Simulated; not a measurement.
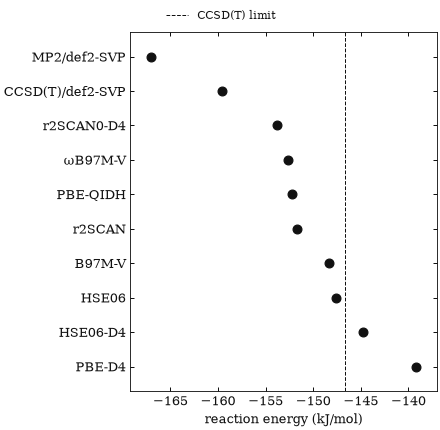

Electronic reaction energy of CH₇BO₂Si (C[SiH](O)BO) + NH₃ (N) → BNH₄O (NBO) + CH₆OSi (C[SiH2]O) (SMILES in brackets) at several levels (functionals in def2-TZVPP unless a basis is named), isolated molecules at PBE0-D4 triple-zeta geometries, minima by their frequencies, no zero-point or thermal terms. The line is frozen-core CCSD(T) at the basis limit (MP2 extrapolated from triple and quadruple zeta, plus CCSD(T) less MP2 in a smaller set). PBE-QIDH holds a correlation term that converges slowly with the basis, so part of the distance to the limit is basis error. No dispersion term is added to PBE-QIDH, r2SCAN and HSE06. The distance of MP2/def2-SVP and CCSD(T)/def2-SVP to the limit includes basis error.

Which level comes closest to the line (CCSD(T) limit), and which misses most?

Answer. Closest HSE06 (−147.6 kJ/mol), against −146.7 kJ/mol; farthest MP2/def2-SVP (−167.0 kJ/mol).

Give the values.

Answer.
```tsv
level	kJ/mol	less CCSD(T) limit
MP2/def2-SVP	−167.0	−20.3
CCSD(T)/def2-SVP	−159.6	−12.9
r2SCAN0-D4	−153.8	−7.1
ωB97M-V	−152.7	−6.0
PBE-QIDH	−152.2	−5.5
r2SCAN	−151.7	−5.1
B97M-V	−148.4	−1.7
HSE06	−147.6	−0.9
HSE06-D4	−144.8	1.9
PBE-D4	−139.2	7.5
CCSD(T) limit	−146.7	0.0
```

Known limits of this run: one conformer of each flexible molecule.
